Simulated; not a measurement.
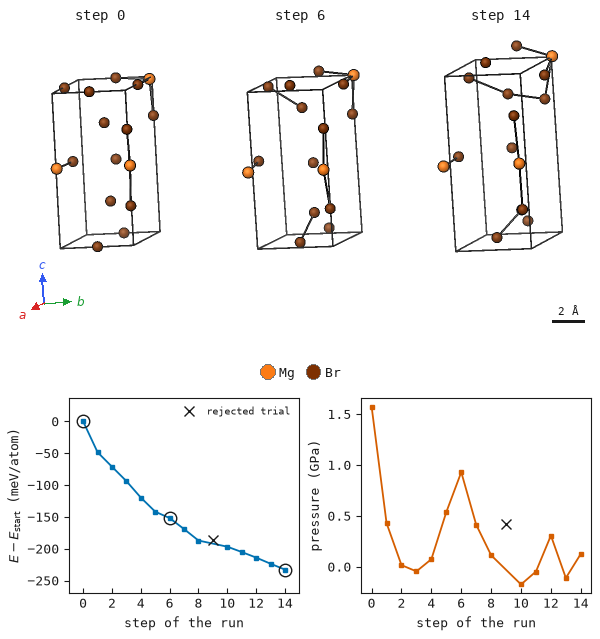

Frames of a relaxation of crystalline MgBr4 (a generated structure, set up in P1) (coarse preliminary run), marked on the history of the run. Style: ball-and-stick. Shown: the cell of the calculation, slightly off an axis.

All numbers below come from an electronic-structure code, DFT PBE, scalar-relativistic, plane waves, PAW. Settings: plane-wave cutoff 420 eV; k-point mesh 4 × 4 × 2; occupations gaussian; smearing width 0.2 eV; no spin polarisation; cell and atoms relaxed; force threshold 0.025 eV/Å; at most 60 steps.

What happens along the run?

Answer. The run was cut off at its time limit before the relaxation converged, so the last structure is only a point on the way. The largest move relative to the cell is that of a Br atom, 1.25 Å roughly along [−3 0 1]. Largest moves by element: Br 1.25 Å, Mg 0.59 Å. The volume changes by +12.2 %, with a 5.280 → 5.223 Å (−1.1 %), b 5.362 → 5.342 Å (−0.4 %), c 10.489 → 11.622 Å (+10.8 %), α 81.5° → 85.0°, β 81.0° → 86.4°, γ 80.6° → 88.3°. Among the contacts that change: Br–Br 3.153 → 4.350 Å, Br–Br 3.389 → 2.468 Å, Br–Br 3.216 → 4.021 Å, Br–Br 3.310 → 2.510 Å. New bonds form: Br–Br (3.31 → 2.51 Å), Br–Br (3.39 → 2.47 Å), Br–Br (3.39 → 2.72 Å), Br–Br (3.41 → 2.66 Å). Bond angles that change, for instance: Br–Mg–Br 93.7° → 121.6°, Mg–Br–Mg 171.2° → 144.4°, Br–Mg–Br 171.2° → 144.4°. The space group stays P1 (No. 1). Over 13 accepted moves (14 points after the start) the energy falls by 233 meV per atom. The largest force component goes from 1.2 to 0.11 eV/Å. Pressure: 1.57 GPa at the start and 0.13 GPa at the end. The line search rejected the trial step at point 9 of the run. The run took 7 min on 1 thread of Arm Neoverse V1 (shared host), peak memory 0.58 GiB. From step 0 to 6: a Br atom moves most (0.99 Å), volume +5.2 %, energy −152 meV per atom. From step 6 to 14: a Br atom moves most (0.59 Å), volume +6.7 %, energy −80.9 meV per atom.

```tsv
step	E − E(0), meV/atom	largest force component, eV/Å	pressure, GPa	volume, Å³/atom	note
0	0.00	1.2093	1.57	28.712	
1	-48.37	0.4622	0.43	28.990	
2	-71.12	0.3408	0.02	29.327	
3	-93.70	0.4513	-0.04	29.493	
4	-119.58	0.4570	0.08	29.641	
5	-141.68	0.2712	0.54	29.811	
6	-151.77	0.5887	0.93	30.207	
7	-169.02	0.3483	0.41	30.575	
8	-187.01	0.1865	0.11	31.317	
9	-186.49	1.1621	0.42	32.285	rejected
10	-196.70	0.2283	-0.17	31.801	
11	-205.03	0.2261	-0.05	31.995	
12	-213.80	0.3513	0.31	32.267	
13	-223.43	0.1521	-0.11	32.482	
14	-232.69	0.1070	0.13	32.229
```
